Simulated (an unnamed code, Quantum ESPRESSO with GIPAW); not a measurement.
# Telling kinds of oxygen apart in amorphous Si₁₄H₂O₂₉

Amorphous hydroxylated silica of composition Si₁₄H₂O₂₉, as a cell of 45 atoms that classical molecular dynamics quenched from the melt and PBE-D3(BJ) relaxed. Before the relaxation alkali ions were replaced by H on the nearest anion. Each point is one O atom, with its shielding from a GIPAW calculation (PBE, Quantum ESPRESSO), turned into a shift against liquid water by a line through measured crystals, and its coupling from the field gradient by the unnamed code.

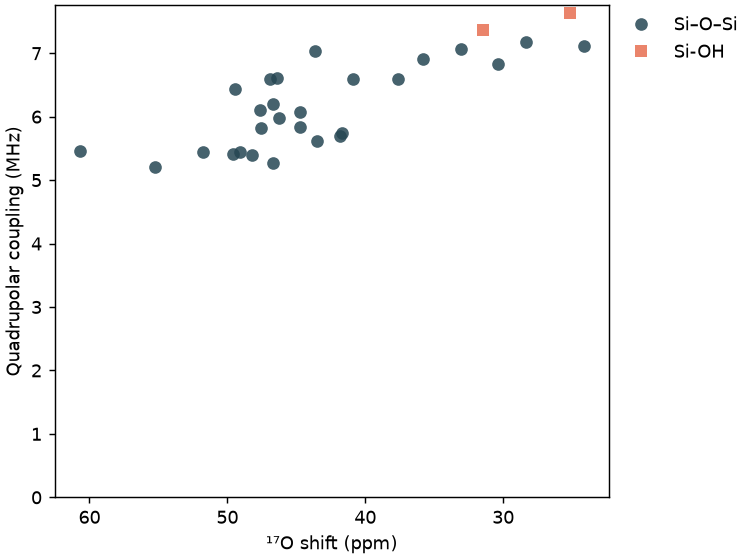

Oxygens in Si–O–Si bridges average 43.8 ppm and oxygens of kind Si-OH 28.3 ppm. They overlap on this axis, so a line's position alone doesn't always tell them apart. Computed so, ¹⁷O couplings come out about 10 to 20 % above those measured in silica. The cell is small and was cooled many orders of magnitude faster than a real melt, so the shares of the kinds of atom aren't those of the real glass; how the kinds differ is what it shows.

Wall times in the study that this comes from, which may hold more runs than are used here (Si14H2O29, 45 atoms), on shared hosts:

| program | run | level | k-mesh | cutoff | hardware | wall time |
| --- | --- | --- | --- | --- | --- | --- |
| unnamed code | cell relaxation | PBE-D3(BJ) | 2×2×2 | 420 eV | 4 threads of Arm Neoverse V1 | 5.4 min |
| unnamed code | SCF and fields at the nuclei | PBE | 2×2×2 | 420 eV | 4 threads of Arm Neoverse V1 | 30 s |

Each time is that of one step. Some steps read the files of earlier runs, which need not all be listed here.

[This study's Quantum ESPRESSO runs used a patched development version (8.0dev).]
